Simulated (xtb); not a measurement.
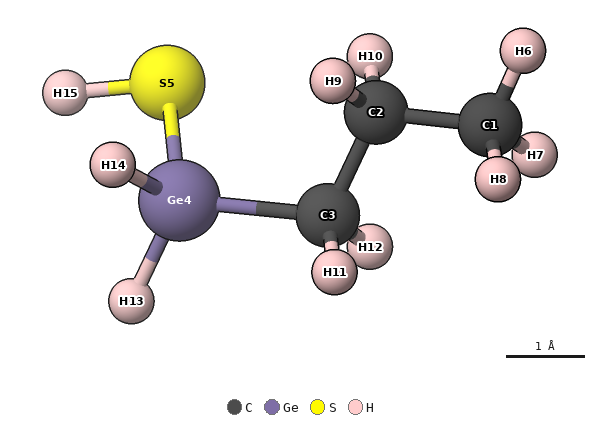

**Figure 1.** The structure as given in the input (ball-and-stick view, seen at a tilt; atoms are numbered from 1 in the order of the input). Sticks mark near contacts.

**Geometry relaxation of C$_{3}$H$_{10}$GeS (part 1 of 3)**

The run: geometry relaxation of C$_{3}$H$_{10}$GeS, SMILES CC[CH2][GeH2][SH]. Method and program: GFN2-xTB, GBSA solvent ch2cl2 (xtb 6.7.1).

The geometry was optimised with GFN2-xTB.

### The input (struc.xyz)
```
15
C3H10GeS
C      2.33695    -0.35599    -0.00137
C      0.89536    -0.14764     0.44396
C     -0.07691    -0.25270    -0.72625
Ge    -1.95800     0.00290    -0.16263
S     -2.12381     1.97208     0.83871
H      3.01319    -0.27572     0.84657
H      2.61981     0.39268    -0.73856
H      2.46055    -1.34057    -0.44848
H      0.63658    -0.89507     1.19954
H      0.79875     0.83750     0.90794
H      0.01975    -1.22879    -1.20513
H      0.16704     0.50045    -1.47876
H     -2.93359    -0.03063    -1.32476
H     -2.42496    -1.06297     0.81053
H     -3.43072     1.88447     1.03870
```

### File input.inp
```
$gbsa
   gbsagrid=vtight
$end
```

Run on 1 thread of Intel Xeon @ 2.50GHz (Skylake/Cascade Lake), 189 GiB of memory available, shared host.

Launched with:
```bash
xtb struc.xyz -I input.inp --opt --gfn2 --gbsa ch2cl2 > run.log 2> xtb.err
```

### Output
```
* xtb version 6.7.1
   ID    Z sym.   atoms
    1    6 C      1-3
    2   32 Ge     4
    3   16 S      5
    4    1 H      6-15

           -------------------------------------------------
          |                Calculation Setup                |
           -------------------------------------------------

          program call               : xtb struc.xyz -I input.inp --opt --gfn2 --gbsa ch2cl2
          coordinate file            : struc.xyz
          omp threads                :                     1

########################################################################
[WARNING] Please study the warnings concerning your input carefully
-1- readin_getIntValue: could not parse 'vtight'
########################################################################

           -------------------------------------------------
          |                 G F N 2 - x T B                 |
           -------------------------------------------------

      * Hamiltonian:
        H0-scaling (s, p, d)           1.850000    2.230000    2.230000
        zeta-weighting                 0.500000
      * Dispersion:
        s8                             2.700000
        a1                             0.520000
        a2                             5.000000
        s9                             5.000000
      * Repulsion:
        kExp                           1.500000    1.000000
        rExp                           1.000000
      * Coulomb:
        alpha                          2.000000
        third order                    shell-resolved
        anisotropic                    true
        a3                             3.000000
        a5                             4.000000
        cn-shift                       1.200000
        cn-exp                         4.000000
        max-rad                        5.000000

      * Solvation model:               GBSA
        Solvent                        ch2cl2
        Parameter file                 internal GFN2-xTB/GBSA
        Dielectric constant                8.9300E+00
        Reference state                gsolv [1 M gas/solution]
        Free energy shift                  4.4408E-03 Eh       2.7867E+00 kcal/mol
        Temperature                        2.9815E+02 K
        Density                            1.3300E+00 kg/L
        Solvent mass                       8.4930E+01 g/mol
        Interaction kernel             Still
        Born radius scaling (c1)           1.4917E+00
        Born radii integrator          GBOBC
        Born offset                        0.0000E+00 a0       0.0000E+00 AA
        H-bond correction              false
        Ion screening                  false
        Surface tension                    1.0000E-05 Eh       1.5569E+01 dyn/cm
        Grid points                               230 per atom

          ...................................................
          :                      SETUP                      :
          :.................................................:
          :  # basis functions                  42          :
          :  # atomic orbitals                  40          :
          :  # shells                           22          :
          :  # electrons                        32          :
          :  max. iterations                   250          :
          :  Hamiltonian                  GFN2-xTB          :
          :  restarted?                      false          :
          :  GBSA solvation                   true          :
          :  PC potential                    false          :
          :  electronic temp.          300.0000000     K    :
          :  accuracy                    1.0000000          :
          :  -> integral cutoff          0.2500000E+02      :
          :  -> integral neglect         0.1000000E-07      :
          :  -> SCF convergence          0.1000000E-05 Eh   :
          :  -> wf. convergence          0.1000000E-03 e    :
          :  Broyden damping             0.4000000          :
          :  net charge                          0          :
          :  unpaired electrons                  0          :
          ...................................................

 iter      E             dE          RMSdq      gap      omega  full diag
   1    -16.8107525 -0.168108E+02  0.441E+00    5.67       0.0  T
   2    -16.8124681 -0.171564E-02  0.552E+00    5.73       1.0  T
   3    -16.8983840 -0.859159E-01  0.279E+00    5.55       1.0  T
   4    -16.8787664  0.196176E-01  0.245E+00    5.51       1.0  T
   5    -16.9019380 -0.231716E-01  0.280E-01    5.36       1.0  T
   6    -16.9020720 -0.134034E-03  0.108E-01    5.36       1.0  T
   7    -16.9020564  0.156312E-04  0.869E-02    5.37       1.0  T
   8    -16.9020752 -0.188119E-04  0.425E-02    5.37       1.0  T
   9    -16.9020782 -0.305628E-05  0.178E-02    5.37       1.5  T
  10    -16.9020786 -0.317951E-06  0.471E-03    5.37       5.5  T
  11    -16.9020786 -0.311776E-07  0.145E-03    5.37      17.9  T
  12    -16.9020786 -0.213818E-08  0.192E-04    5.37     134.3  T
  13    -16.9020786 -0.156568E-10  0.812E-05    5.37     318.1  T

   *** convergence criteria satisfied after 13 iterations ***

         #    Occupation            Energy/Eh            Energy/eV
      -------------------------------------------------------------
         1        2.0000           -0.7098780             -19.3168
       ...           ...                  ...                  ...
        10        2.0000           -0.4717347             -12.8366
        11        2.0000           -0.4507741             -12.2662
        12        2.0000           -0.4430207             -12.0552
        13        2.0000           -0.4354524             -11.8493
        14        2.0000           -0.4309798             -11.7276
        15        2.0000           -0.4182357             -11.3808
        16        2.0000           -0.3851966             -10.4817 (HOMO)
        17                         -0.1878846              -5.1126 (LUMO)
        18                         -0.1356429              -3.6910
        19                         -0.1194453              -3.2503
        20                         -0.0963911              -2.6229
        21                         -0.0769025              -2.0926
       ...                                ...                  ...
        40                          1.2165605              33.1043
      -------------------------------------------------------------
                  HL-Gap            0.1973120 Eh            5.3691 eV
             Fermi-level           -0.2865406 Eh           -7.7972 eV

 SCC (total)                   0 d,  0 h,  0 min,  0.025 sec
 SCC setup                      ...        0 min,  0.001 sec (  2.488%)
 Dispersion                     ...        0 min,  0.000 sec (  0.605%)
 classical contributions        ...        0 min,  0.000 sec (  0.162%)
 integral evaluation            ...        0 min,  0.003 sec ( 13.272%)
 iterations                     ...        0 min,  0.012 sec ( 50.124%)
 molecular gradient             ...        0 min,  0.008 sec ( 32.302%)
 printout                       ...        0 min,  0.000 sec (  0.958%)

         :::::::::::::::::::::::::::::::::::::::::::::::::::::
         ::                     SUMMARY                     ::
         :::::::::::::::::::::::::::::::::::::::::::::::::::::
         :: total energy             -16.724982613717 Eh    ::
         :: total w/o Gsasa/hb       -16.715431937319 Eh    ::
         :: gradient norm              0.003788765212 Eh/a0 ::
         :: HOMO-LUMO gap              5.369133680280 eV    ::
         ::.................................................::
         :: SCC energy               -16.902064922043 Eh    ::
         :: -> isotropic ES            0.004162457702 Eh    ::
         :: -> anisotropic ES          0.002911578716 Eh    ::
         :: -> anisotropic XC          0.008913434321 Eh    ::
         :: -> dispersion             -0.009424160405 Eh    ::
         :: -> Gsolv                  -0.010801499757 Eh    ::
         ::    -> Gelec               -0.001250823359 Eh    ::
         ::    -> Gsasa               -0.013991505572 Eh    ::
         ::    -> Ghb                  0.000000000000 Eh    ::
         ::    -> Gshift               0.004440829173 Eh    ::
         :: repulsion energy           0.177082308326 Eh    ::
         :: add. restraining           0.000000000000 Eh    ::
         :: total charge               0.000000000000 e     ::
         :::::::::::::::::::::::::::::::::::::::::::::::::::::

      -----------------------------------------------------------
     |                   =====================                   |
     |                        A N C O P T                        |
     |                   =====================                   |
     |               Approximate Normal Coordinate               |
     |                Rational Function Optimizer                |
      -----------------------------------------------------------
      -----------------------------------------------------------
     |                   =====================                   |
     |                        A N C O P T                        |
     |                   =====================                   |
     |               Approximate Normal Coordinate               |
     |                Rational Function Optimizer                |
      -----------------------------------------------------------

          ...................................................
          :                      SETUP                      :
          :.................................................:
          :   optimization level            normal          :
          :   max. optcycles                   200          :
          :   ANC micro-cycles                  20          :
          :   degrees of freedom                39          :
          :.................................................:
          :   RF solver                   davidson          :
          :   write xtbopt.log                true          :
          :   linear?                        false          :
          :   energy convergence         0.5000000E-05 Eh   :
          :   grad. convergence          0.1000000E-02 Eh/α :
          :   maxmium RF displ.          1.0000000          :
          :   Hlow (freq-cutoff)         0.1000000E-01      :
          :   Hmax (freq-cutoff)         5.0000000          :
          :   S6 in model hess.         20.0000000          :
          ...................................................

generating ANC from exact Hessian ...
Using Lindh-Hessian (1995)
 Shifting diagonal of input Hessian by    9.5281437602540865E-003
 Lowest  eigenvalues of input Hessian
    0.000000    0.000000    0.000000    0.000000    0.000000    0.000000
    0.010000    0.010536    0.010827    0.011846    0.012110    0.013230
    0.014042    0.017563    0.019253    0.020141    0.022389    0.026824
 Highest eigenvalues
    1.014405    1.088807    1.105926    1.178767    1.198013    1.244312

........................................................................
.............................. CYCLE    1 ..............................
........................................................................

 iter      E             dE          RMSdq      gap      omega  full diag
   1    -16.9020786 -0.169021E+02  0.302E-05    5.37       0.0  T
   2    -16.9020786  0.100897E-11  0.183E-05    5.37    1413.4  T
   3    -16.9020786 -0.253664E-11  0.175E-05    5.37    1477.3  T
     SCC iter.                  ...        0 min,  0.004 sec
     gradient                   ...        0 min,  0.008 sec
 * total energy  :   -16.7249826 Eh     change       -0.7101875E-11 Eh
   gradient norm :     0.0037877 Eh/α   predicted     0.0000000E+00 (-100.00%)
   displ. norm   :     0.0551418 α      lambda       -0.1150345E-03
   maximum displ.:     0.0280668 α      in ANC's #8, #6, #11, ...

........................................................................
.............................. CYCLE    2 ..............................
........................................................................
```

The xtb run behind this (15 atoms in its input) took 0.23 s on one thread of Intel Xeon at 2.5 GHz (Skylake/Cascade Lake). The machine was shared, so the time is rough.
